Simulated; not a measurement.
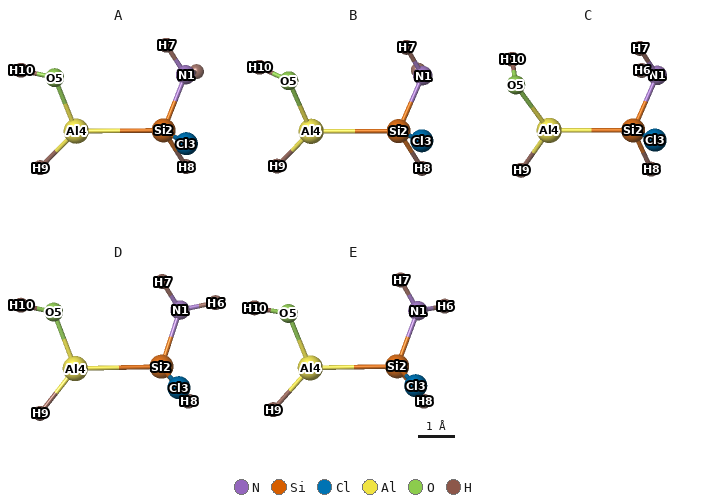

5 geometries from one relaxation of AlSiNH5OCl (coarse preliminary run), in shuffled order. Style: ball-and-stick. Shown face on.

The start comes from a force field.

All numbers below come from RKS PBE-D4/def2-SVP. Settings: force threshold 0.03 eV/Å; at most 200 steps.

> Order the frames from highest to lowest energy.

C, B, A, E, D. They are steps 0, 3, 5, 11, 19, at +0.963 eV, +0.486 eV, +0.177 eV, +0.078 eV relative to the last. The atom that moves furthest after the best rigid fit is H6 (1.44 Å). By element the largest moves are H 1.44 Å, O 0.70 Å, Cl 0.40 Å, Si 0.26 Å, N 0.26 Å, Al 0.12 Å. Near-neighbour distances that change, for instance: Si2–Cl3 2.064 → 2.148 Å, N1–H6 1.107 → 1.024 Å, Al4–O5 1.808 → 1.728 Å, Si2–Al4 2.361 → 2.432 Å. Bond angles that change, for instance: Al4–O5–H10 105.6° → 124.0°, Si2–N1–H6 104.1° → 120.3°, Al4–Si2–H8 110.4° → 122.4°. Among other motions, groups turn about Al4–O5 by about 95°, Si2–Al4 by about 35°. The energy falls by 0.963 eV in 16 accepted moves (19 points after the start). Largest force component: 2.1 eV/Å at the start, 0.023 eV/Å at the end. The line search rejected the trial steps at points 6, 10, 14 of the run, counted from 0.

The run behind this (10 atoms in its input) took 28 s of wall time on 4 threads of Intel Xeon at 2.8 GHz. Command: `dft run in.yaml --threads 4 --pin off --events-out ev --progress --plain --max-ram 10444MiB`. The host was shared, and the program was a development build.
